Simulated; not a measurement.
# BH5S: molecular dynamics (part 1 of 5)

BH5S, computed with RKS r2SCAN/cc-pVDZ.

It belongs to a series of runs on one base structure; here: dynamics from the highest image of the converged band. Figures and captions count atoms from 1; the log counts them from 0 in places.

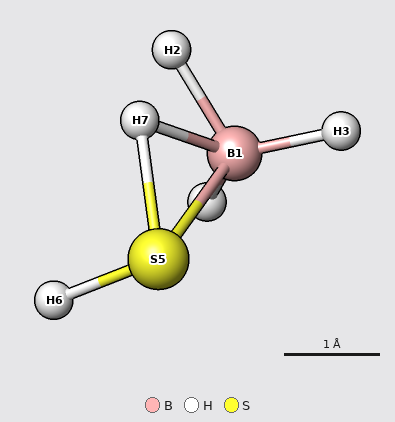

Figure 1. The input geometry (ball-and-stick view, seen at a tilt; atoms are numbered from 1 in the order of the input).

## Input file
```yaml
crystal:
  periodic: [false, false, false]
  atoms:
    - { symbol: B, position_ang: [-0.017555, -0.219442, 0.082024] }
    - { symbol: H, position_ang: [-0.249423, 0.118577, 1.297464] }
    - { symbol: H, position_ang: [1.016796, 0.305872, -0.233488] }
    - { symbol: H, position_ang: [-1.04389, -0.137246, -0.536247] }
    - { symbol: S, position_ang: [0.484352, -2.213887, 0.317178] }
    - { symbol: H, position_ang: [-0.783023, -2.695847, 0.359857] }
    - { symbol: H, position_ang: [0.056744, -0.995228, 1.256514] }
basis:
  gaussian: { orbitals: cc-pVDZ }
hamiltonian:
  xc: r2scan
md:
  timestep: 0.5
  n_steps: 200
  ensemble: nve
  temperature: 100.0
  initial_velocities: maxwell_boltzmann
  seed: 7794
```

Launched with:
```bash
dft run input.yaml --threads 1 --pin off --max-ram 2048MiB --backend cpu --events-out ev --progress --plain --runs-dir out
```

## The program's output
```
Engine: dft, aarch64-unknown-linux-gnu
Functional definition: r2SCAN
  parameter k0 = 0.174
  parameter k1 = 0.065
  parameter a1 = 4.9479
  exchange = r2scan_x(k0 = k0, k1 = k1, a1 = a1)
  correlation = r2scan_c
695 factors; their error is unknown
mean field evaluation 1: about -11588.0548 eV, gradient 2.6e1 eV
mean field evaluation 2: about -11586.7053 eV, gradient 3.2e1 eV
mean field evaluation 4: about -11590.5288 eV, gradient 1.5e0 eV
mean field evaluation 8: about -11590.5037 eV, gradient 2.2e-2 eV
mean field -11590.50373040 eV, -425.9431557667 hartree, gradient 1.5e-5 eV, S^2 0.000000; 0 other end points of the search recorded, 0 dependent functions left out
the calculation of the forces begins
reference -11590.50373827 eV, -425.9431560560 hartree; 13, 13 occupied and 44, 44 virtual orbitals, 695 factors
md step     0: t =     0.00 fs  T =   100.0 K  F+E_penalty+E_count = -11590.50373040 eV  E_kin = 0.064630 eV  conserved = -11590.43910040 eV  (26 SCF iters)
these checks for a lower state are left out or cut short: starts, cluster_reference, orbital_swaps, neighbouring_geometries, increment
695 factors; their error is unknown
mean field evaluation 16: about -11590.5348 eV, gradient 3.3e-1 eV
mean field -11590.50253462 eV, -425.9431118226 hartree, gradient 1.2e-5 eV, S^2 0.000000; 0 other end points of the search recorded, 0 dependent functions left out
the calculation of the forces begins
reference -11590.50254249 eV, -425.9431121118 hartree; 13, 13 occupied and 44, 44 virtual orbitals, 695 factors
md step     1: t =     0.50 fs  T =    98.2 K  F+E_penalty+E_count = -11590.50253462 eV  E_kin = 0.063444 eV  conserved = -11590.43909053 eV  (31 SCF iters)
[... from here on the SCF iterations and repeated set-up lines of each step are left out, up to the last step ...]
md step     2: t =     1.00 fs  T =    93.4 K  F+E_penalty+E_count = -11590.49943689 eV  E_kin = 0.060384 eV  conserved = -11590.43905287 eV  (30 SCF iters)
md step     3: t =     1.50 fs  T =    86.7 K  F+E_penalty+E_count = -11590.49504970 eV  E_kin = 0.056054 eV  conserved = -11590.43899524 eV  (31 SCF iters)
md step     4: t =     2.00 fs  T =    79.5 K  F+E_penalty+E_count = -11590.49029030 eV  E_kin = 0.051357 eV  conserved = -11590.43893295 eV  (31 SCF iters)
md step     5: t =     2.50 fs  T =    73.1 K  F+E_penalty+E_count = -11590.48614053 eV  E_kin = 0.047256 eV  conserved = -11590.43888441 eV  (24 SCF iters)
md step     6: t =     3.00 fs  T =    68.8 K  F+E_penalty+E_count = -11590.48336159 eV  E_kin = 0.044497 eV  conserved = -11590.43886465 eV  (23 SCF iters)
md step     7: t =     3.50 fs  T =    67.1 K  F+E_penalty+E_count = -11590.48226344 eV  E_kin = 0.043384 eV  conserved = -11590.43887918 eV  (23 SCF iters)
md step     8: t =     4.00 fs  T =    67.6 K  F+E_penalty+E_count = -11590.48261949 eV  E_kin = 0.043698 eV  conserved = -11590.43892192 eV  (23 SCF iters)
md step     9: t =     4.50 fs  T =    69.3 K  F+E_penalty+E_count = -11590.48376014 eV  E_kin = 0.044782 eV  conserved = -11590.43897769 eV  (24 SCF iters)
md step    10: t =     5.00 fs  T =    70.8 K  F+E_penalty+E_count = -11590.48480567 eV  E_kin = 0.045777 eV  conserved = -11590.43902847 eV  (31 SCF iters)
md step    11: t =     5.50 fs  T =    71.0 K  F+E_penalty+E_count = -11590.48494568 eV  E_kin = 0.045886 eV  conserved = -11590.43905976 eV  (31 SCF iters)
md step    12: t =     6.00 fs  T =    69.0 K  F+E_penalty+E_count = -11590.48366730 eV  E_kin = 0.044603 eV  conserved = -11590.43906457 eV  (30 SCF iters)
md step    13: t =     6.50 fs  T =    64.7 K  F+E_penalty+E_count = -11590.48086991 eV  E_kin = 0.041826 eV  conserved = -11590.43904384 eV  (31 SCF iters)
md step    14: t =     7.00 fs  T =    58.6 K  F+E_penalty+E_count = -11590.47685530 eV  E_kin = 0.037850 eV  conserved = -11590.43900483 eV  (30 SCF iters)
md step    15: t =     7.50 fs  T =    51.5 K  F+E_penalty+E_count = -11590.47222029 eV  E_kin = 0.033263 eV  conserved = -11590.43895758 eV  (23 SCF iters)
md step    16: t =     8.00 fs  T =    44.5 K  F+E_penalty+E_count = -11590.46769974 eV  E_kin = 0.028787 eV  conserved = -11590.43891244 eV  (23 SCF iters)
md step    17: t =     8.50 fs  T =    38.9 K  F+E_penalty+E_count = -11590.46400202 eV  E_kin = 0.025124 eV  conserved = -11590.43887794 eV  (22 SCF iters)
md step    18: t =     9.00 fs  T =    35.3 K  F+E_penalty+E_count = -11590.46166962 eV  E_kin = 0.022809 eV  conserved = -11590.43886036 eV  (23 SCF iters)
md step    19: t =     9.50 fs  T =    34.2 K  F+E_penalty+E_count = -11590.46098063 eV  E_kin = 0.022118 eV  conserved = -11590.43886238 eV  (26 SCF iters)
md step    20: t =    10.00 fs  T =    35.6 K  F+E_penalty+E_count = -11590.46190248 eV  E_kin = 0.023019 eV  conserved = -11590.43888362 eV  (23 SCF iters)
md step    21: t =    10.50 fs  T =    39.0 K  F+E_penalty+E_count = -11590.46409850 eV  E_kin = 0.025178 eV  conserved = -11590.43892040 eV  (23 SCF iters)
md step    22: t =    11.00 fs  T =    43.4 K  F+E_penalty+E_count = -11590.46698824 eV  E_kin = 0.028022 eV  conserved = -11590.43896595 eV  (24 SCF iters)
md step    23: t =    11.50 fs  T =    47.7 K  F+E_penalty+E_count = -11590.46985794 eV  E_kin = 0.030847 eV  conserved = -11590.43901092 eV  (24 SCF iters)
md step    24: t =    12.00 fs  T =    51.0 K  F+E_penalty+E_count = -11590.47201056 eV  E_kin = 0.032966 eV  conserved = -11590.43904467 eV  (31 SCF iters)
md step    25: t =    12.50 fs  T =    52.4 K  F+E_penalty+E_count = -11590.47293386 eV  E_kin = 0.033876 eV  conserved = -11590.43905749 eV  (31 SCF iters)
md step    26: t =    13.00 fs  T =    51.7 K  F+E_penalty+E_count = -11590.47245050 eV  E_kin = 0.033407 eV  conserved = -11590.43904354 eV  (30 SCF iters)
md step    27: t =    13.50 fs  T =    49.2 K  F+E_penalty+E_count = -11590.47080412 eV  E_kin = 0.031800 eV  conserved = -11590.43900390 eV  (29 SCF iters)
md step    28: t =    14.00 fs  T =    45.9 K  F+E_penalty+E_count = -11590.46863712 eV  E_kin = 0.029689 eV  conserved = -11590.43894780 eV  (31 SCF iters)
md step    29: t =    14.50 fs  T =    43.2 K  F+E_penalty+E_count = -11590.46684139 eV  E_kin = 0.027950 eV  conserved = -11590.43889130 eV  (31 SCF iters)
md step    30: t =    15.00 fs  T =    42.5 K  F+E_penalty+E_count = -11590.46630714 eV  E_kin = 0.027455 eV  conserved = -11590.43885240 eV  (23 SCF iters)
md step    31: t =    15.50 fs  T =    44.6 K  F+E_penalty+E_count = -11590.46764505 eV  E_kin = 0.028801 eV  conserved = -11590.43884431 eV  (23 SCF iters)
md step    32: t =    16.00 fs  T =    49.7 K  F+E_penalty+E_count = -11590.47098359 eV  E_kin = 0.032114 eV  conserved = -11590.43887006 eV  (30 SCF iters)
md step    33: t =    16.50 fs  T =    57.3 K  F+E_penalty+E_count = -11590.47592314 eV  E_kin = 0.037002 eV  conserved = -11590.43892119 eV  (31 SCF iters)
md step    34: t =    17.00 fs  T =    66.0 K  F+E_penalty+E_count = -11590.48166581 eV  E_kin = 0.042685 eV  conserved = -11590.43898131 eV  (30 SCF iters)
md step    35: t =    17.50 fs  T =    74.6 K  F+E_penalty+E_count = -11590.48726717 eV  E_kin = 0.048234 eV  conserved = -11590.43903275 eV  (30 SCF iters)
md step    36: t =    18.00 fs  T =    81.8 K  F+E_penalty+E_count = -11590.49191147 eV  E_kin = 0.052849 eV  conserved = -11590.43906257 eV  (29 SCF iters)
md step    37: t =    18.50 fs  T =    86.7 K  F+E_penalty+E_count = -11590.49511733 eV  E_kin = 0.056052 eV  conserved = -11590.43906568 eV  (30 SCF iters)
md step    38: t =    19.00 fs  T =    89.4 K  F+E_penalty+E_count = -11590.49682274 eV  E_kin = 0.057778 eV  conserved = -11590.43904481 eV  (26 SCF iters)
md step    39: t =    19.50 fs  T =    90.3 K  F+E_penalty+E_count = -11590.49734855 eV  E_kin = 0.058340 eV  conserved = -11590.43900813 eV  (30 SCF iters)
md step    40: t =    20.00 fs  T =    90.2 K  F+E_penalty+E_count = -11590.49727525 eV  E_kin = 0.058309 eV  conserved = -11590.43896598 eV  (30 SCF iters)
md step    41: t =    20.50 fs  T =    90.3 K  F+E_penalty+E_count = -11590.49728107 eV  E_kin = 0.058353 eV  conserved = -11590.43892829 eV  (28 SCF iters)
md step    42: t =    21.00 fs  T =    91.4 K  F+E_penalty+E_count = -11590.49798381 eV  E_kin = 0.059081 eV  conserved = -11590.43890276 eV  (29 SCF iters)
md step    43: t =    21.50 fs  T =    94.3 K  F+E_penalty+E_count = -11590.49981547 eV  E_kin = 0.060921 eV  conserved = -11590.43889402 eV  (30 SCF iters)
md step    44: t =    22.00 fs  T =    99.1 K  F+E_penalty+E_count = -11590.50294532 eV  E_kin = 0.064042 eV  conserved = -11590.43890360 eV  (30 SCF iters)
md step    45: t =    22.50 fs  T =   105.7 K  F+E_penalty+E_count = -11590.50725565 eV  E_kin = 0.068326 eV  conserved = -11590.43892919 eV  (29 SCF iters)
md step    46: t =    23.00 fs  T =   113.6 K  F+E_penalty+E_count = -11590.51237296 eV  E_kin = 0.073407 eV  conserved = -11590.43896584 eV  (30 SCF iters)
md step    47: t =    23.50 fs  T =   121.8 K  F+E_penalty+E_count = -11590.51774735 eV  E_kin = 0.078741 eV  conserved = -11590.43900608 eV  (29 SCF iters)
md step    48: t =    24.00 fs  T =   129.6 K  F+E_penalty+E_count = -11590.52277312 eV  E_kin = 0.083732 eV  conserved = -11590.43904065 eV  (29 SCF iters)
md step    49: t =    24.50 fs  T =   136.0 K  F+E_penalty+E_count = -11590.52693528 eV  E_kin = 0.087875 eV  conserved = -11590.43906023 eV  (28 SCF iters)
md step    50: t =    25.00 fs  T =   140.6 K  F+E_penalty+E_count = -11590.52995559 eV  E_kin = 0.090898 eV  conserved = -11590.43905764 eV  (29 SCF iters)
md step    51: t =    25.50 fs  T =   143.7 K  F+E_penalty+E_count = -11590.53190212 eV  E_kin = 0.092872 eV  conserved = -11590.43903056 eV  (29 SCF iters)
md step    52: t =    26.00 fs  T =   145.8 K  F+E_penalty+E_count = -11590.53321976 eV  E_kin = 0.094236 eV  conserved = -11590.43898405 eV  (29 SCF iters)
md step    53: t =    26.50 fs  T =   148.1 K  F+E_penalty+E_count = -11590.53464768 eV  E_kin = 0.095717 eV  conserved = -11590.43893063 eV  (29 SCF iters)
md step    54: t =    27.00 fs  T =   151.8 K  F+E_penalty+E_count = -11590.53702182 eV  E_kin = 0.098134 eV  conserved = -11590.43888754 eV  (29 SCF iters)
md step    55: t =    27.50 fs  T =   158.0 K  F+E_penalty+E_count = -11590.54100826 eV  E_kin = 0.102137 eV  conserved = -11590.43887090 eV  (29 SCF iters)
md step    56: t =    28.00 fs  T =   167.1 K  F+E_penalty+E_count = -11590.54685707 eV  E_kin = 0.107968 eV  conserved = -11590.43888912 eV  (26 SCF iters)
md step    57: t =    28.50 fs  T =   178.5 K  F+E_penalty+E_count = -11590.55427646 eV  E_kin = 0.115338 eV  conserved = -11590.43893848 eV  (28 SCF iters)
md step    58: t =    29.00 fs  T =   191.1 K  F+E_penalty+E_count = -11590.56249048 eV  E_kin = 0.123486 eV  conserved = -11590.43900423 eV  (29 SCF iters)
md step    59: t =    29.50 fs  T =   203.3 K  F+E_penalty+E_count = -11590.57046700 eV  E_kin = 0.131401 eV  conserved = -11590.43906589 eV  (29 SCF iters)
md step    60: t =    30.00 fs  T =   213.7 K  F+E_penalty+E_count = -11590.57723348 eV  E_kin = 0.138129 eV  conserved = -11590.43910489 eV  (28 SCF iters)
md step    61: t =    30.50 fs  T =   221.3 K  F+E_penalty+E_count = -11590.58216714 eV  E_kin = 0.143057 eV  conserved = -11590.43911045 eV  (29 SCF iters)
md step    62: t =    31.00 fs  T =   226.0 K  F+E_penalty+E_count = -11590.58516800 eV  E_kin = 0.146087 eV  conserved = -11590.43908141 eV  (29 SCF iters)
md step    63: t =    31.50 fs  T =   228.5 K  F+E_penalty+E_count = -11590.58667878 eV  E_kin = 0.147653 eV  conserved = -11590.43902580 eV  (29 SCF iters)
md step    64: t =    32.00 fs  T =   229.9 K  F+E_penalty+E_count = -11590.58756593 eV  E_kin = 0.148609 eV  conserved = -11590.43895683 eV  (29 SCF iters)
md step    65: t =    32.50 fs  T =   232.1 K  F+E_penalty+E_count = -11590.58891457 eV  E_kin = 0.150025 eV  conserved = -11590.43888931 eV  (28 SCF iters)
md step    66: t =    33.00 fs  T =   236.7 K  F+E_penalty+E_count = -11590.59179508 eV  E_kin = 0.152959 eV  conserved = -11590.43883645 eV  (28 SCF iters)
md step    67: t =    33.50 fs  T =   244.8 K  F+E_penalty+E_count = -11590.59705175 eV  E_kin = 0.158244 eV  conserved = -11590.43880782 eV  (28 SCF iters)
md step    68: t =    34.00 fs  T =   257.4 K  F+E_penalty+E_count = -11590.60514789 eV  E_kin = 0.166340 eV  conserved = -11590.43880827 eV  (27 SCF iters)
md step    69: t =    34.50 fs  T =   274.3 K  F+E_penalty+E_count = -11590.61608607 eV  E_kin = 0.177249 eV  conserved = -11590.43883756 eV  (27 SCF iters)
md step    70: t =    35.00 fs  T =   294.8 K  F+E_penalty+E_count = -11590.62941338 eV  E_kin = 0.190524 eV  conserved = -11590.43888950 eV  (27 SCF iters)
md step    71: t =    35.50 fs  T =   317.8 K  F+E_penalty+E_count = -11590.64431655 eV  E_kin = 0.205363 eV  conserved = -11590.43895382 eV  (27 SCF iters)
md step    72: t =    36.00 fs  T =   341.6 K  F+E_penalty+E_count = -11590.65978882 eV  E_kin = 0.220773 eV  conserved = -11590.43901629 eV  (27 SCF iters)
md step    73: t =    36.50 fs  T =   364.8 K  F+E_penalty+E_count = -11590.67485377 eV  E_kin = 0.235792 eV  conserved = -11590.43906163 eV  (27 SCF iters)
md step    74: t =    37.00 fs  T =   386.4 K  F+E_penalty+E_count = -11590.68880256 eV  E_kin = 0.249724 eV  conserved = -11590.43907833 eV  (28 SCF iters)
md step    75: t =    37.50 fs  T =   405.9 K  F+E_penalty+E_count = -11590.70138063 eV  E_kin = 0.262321 eV  conserved = -11590.43906007 eV  (26 SCF iters)
md step    76: t =    38.00 fs  T =   423.8 K  F+E_penalty+E_count = -11590.71288070 eV  E_kin = 0.273870 eV  conserved = -11590.43901087 eV  (27 SCF iters)
md step    77: t =    38.50 fs  T =   441.2 K  F+E_penalty+E_count = -11590.72408152 eV  E_kin = 0.285136 eV  conserved = -11590.43894566 eV  (27 SCF iters)
md step    78: t =    39.00 fs  T =   459.7 K  F+E_penalty+E_count = -11590.73602247 eV  E_kin = 0.297136 eV  conserved = -11590.43888634 eV  (27 SCF iters)
md step    79: t =    39.50 fs  T =   480.9 K  F+E_penalty+E_count = -11590.74966488 eV  E_kin = 0.310808 eV  conserved = -11590.43885670 eV  (27 SCF iters)
md step    80: t =    40.00 fs  T =   505.4 K  F+E_penalty+E_count = -11590.76553359 eV  E_kin = 0.326661 eV  conserved = -11590.43887269 eV  (27 SCF iters)
md step    81: t =    40.50 fs  T =   533.1 K  F+E_penalty+E_count = -11590.78347315 eV  E_kin = 0.344536 eV  conserved = -11590.43893728 eV  (27 SCF iters)
md step    82: t =    41.00 fs  T =   562.5 K  F+E_penalty+E_count = -11590.80260993 eV  E_kin = 0.363573 eV  conserved = -11590.43903673 eV  (27 SCF iters)
md step    83: t =    41.50 fs  T =   591.7 K  F+E_penalty+E_count = -11590.82155092 eV  E_kin = 0.382404 eV  conserved = -11590.43914725 eV  (26 SCF iters)
md step    84: t =    42.00 fs  T =   618.1 K  F+E_penalty+E_count = -11590.83874468 eV  E_kin = 0.399502 eV  conserved = -11590.43924264 eV  (27 SCF iters)
md step    85: t =    42.50 fs  T =   639.9 K  F+E_penalty+E_count = -11590.85288053 eV  E_kin = 0.413578 eV  conserved = -11590.43930250 eV  (27 SCF iters)
md step    86: t =    43.00 fs  T =   655.9 K  F+E_penalty+E_count = -11590.86319830 eV  E_kin = 0.423880 eV  conserved = -11590.43931783 eV  (27 SCF iters)
md step    87: t =    43.50 fs  T =   665.8 K  F+E_penalty+E_count = -11590.86962306 eV  E_kin = 0.430331 eV  conserved = -11590.43929214 eV  (27 SCF iters)
md step    88: t =    44.00 fs  T =   670.7 K  F+E_penalty+E_count = -11590.87271291 eV  E_kin = 0.433476 eV  conserved = -11590.43923733 eV  (27 SCF iters)
md step    89: t =    44.50 fs  T =   672.0 K  F+E_penalty+E_count = -11590.87347069 eV  E_kin = 0.434301 eV  conserved = -11590.43916941 eV  (26 SCF iters)
md step    90: t =    45.00 fs  T =   671.5 K  F+E_penalty+E_count = -11590.87308549 eV  E_kin = 0.433980 eV  conserved = -11590.43910502 eV  (27 SCF iters)
md step    91: t =    45.50 fs  T =   670.9 K  F+E_penalty+E_count = -11590.87266617 eV  E_kin = 0.433608 eV  conserved = -11590.43905781 eV  (26 SCF iters)
md step    92: t =    46.00 fs  T =   671.5 K  F+E_penalty+E_count = -11590.87301824 eV  E_kin = 0.433981 eV  conserved = -11590.43903701 eV  (27 SCF iters)
md step    93: t =    46.50 fs  T =   673.8 K  F+E_penalty+E_count = -11590.87449223 eV  E_kin = 0.435446 eV  conserved = -11590.43904671 eV  (27 SCF iters)
md step    94: t =    47.00 fs  T =   677.4 K  F+E_penalty+E_count = -11590.87691687 eV  E_kin = 0.437832 eV  conserved = -11590.43908522 eV  (27 SCF iters)
md step    95: t =    47.50 fs  T =   681.5 K  F+E_penalty+E_count = -11590.87962447 eV  E_kin = 0.440479 eV  conserved = -11590.43914596 eV  (26 SCF iters)
md step    96: t =    48.00 fs  T =   684.4 K  F+E_penalty+E_count = -11590.88156054 eV  E_kin = 0.442343 eV  conserved = -11590.43921780 eV  (27 SCF iters)
md step    97: t =    48.50 fs  T =   684.2 K  F+E_penalty+E_count = -11590.88146836 eV  E_kin = 0.442182 eV  conserved = -11590.43928586 eV  (27 SCF iters)
md step    98: t =    49.00 fs  T =   678.9 K  F+E_penalty+E_count = -11590.87813204 eV  E_kin = 0.438798 eV  conserved = -11590.43933358 eV  (27 SCF iters)
md step    99: t =    49.50 fs  T =   667.3 K  F+E_penalty+E_count = -11590.87064544 eV  E_kin = 0.431299 eV  conserved = -11590.43934611 eV  (26 SCF iters)
md step   100: t =    50.00 fs  T =   648.8 K  F+E_penalty+E_count = -11590.85865205 eV  E_kin = 0.419338 eV  conserved = -11590.43931440 eV  (27 SCF iters)
md step   101: t =    50.50 fs  T =   623.9 K  F+E_penalty+E_count = -11590.84249243 eV  E_kin = 0.403253 eV  conserved = -11590.43923899 eV  (27 SCF iters)
md step   102: t =    51.00 fs  T =   594.3 K  F+E_penalty+E_count = -11590.82319946 eV  E_kin = 0.384067 eV  conserved = -11590.43913223 eV  (27 SCF iters)
md step   103: t =    51.50 fs  T =   562.1 K  F+E_penalty+E_count = -11590.80230866 eV  E_kin = 0.363291 eV  conserved = -11590.43901723 eV  (27 SCF iters)
md step   104: t =    52.00 fs  T =   530.1 K  F+E_penalty+E_count = -11590.78150512 eV  E_kin = 0.342584 eV  conserved = -11590.43892157 eV  (27 SCF iters)
md step   105: t =    52.50 fs  T =   500.3 K  F+E_penalty+E_count = -11590.76220308 eV  E_kin = 0.323335 eV  conserved = -11590.43886777 eV  (26 SCF iters)
md step   106: t =    53.00 fs  T =   474.0 K  F+E_penalty+E_count = -11590.74519971 eV  E_kin = 0.306334 eV  conserved = -11590.43886544 eV  (26 SCF iters)
md step   107: t =    53.50 fs  T =   451.2 K  F+E_penalty+E_count = -11590.73052526 eV  E_kin = 0.291618 eV  conserved = -11590.43890761 eV  (26 SCF iters)
md step   108: t =    54.00 fs  T =   431.0 K  F+E_penalty+E_count = -11590.71754496 eV  E_kin = 0.278571 eV  conserved = -11590.43897358 eV  (27 SCF iters)
md step   109: t =    54.50 fs  T =   411.9 K  F+E_penalty+E_count = -11590.70526815 eV  E_kin = 0.266231 eV  conserved = -11590.43903741 eV  (27 SCF iters)
md step   110: t =    55.00 fs  T =   392.5 K  F+E_penalty+E_count = -11590.69274005 eV  E_kin = 0.253663 eV  conserved = -11590.43907737 eV  (27 SCF iters)
md step   111: t =    55.50 fs  T =   371.8 K  F+E_penalty+E_count = -11590.67937447 eV  E_kin = 0.240292 eV  conserved = -11590.43908198 eV  (27 SCF iters)
md step   112: t =    56.00 fs  T =   349.8 K  F+E_penalty+E_count = -11590.66513239 eV  E_kin = 0.226081 eV  conserved = -11590.43905126 eV  (26 SCF iters)
md step   113: t =    56.50 fs  T =   327.3 K  F+E_penalty+E_count = -11590.65052259 eV  E_kin = 0.211528 eV  conserved = -11590.43899489 eV  (26 SCF iters)
md step   114: t =    57.00 fs  T =   305.6 K  F+E_penalty+E_count = -11590.63645451 eV  E_kin = 0.197527 eV  conserved = -11590.43892761 eV  (27 SCF iters)
```

The r2SCAN/cc-pVDZ dynamics run behind this (7 atoms in its input) took 12 min of wall time on one thread of Arm Neoverse N1, with a peak memory of 0.1 GiB. The host was shared, so the time is rough. The program was a development build.
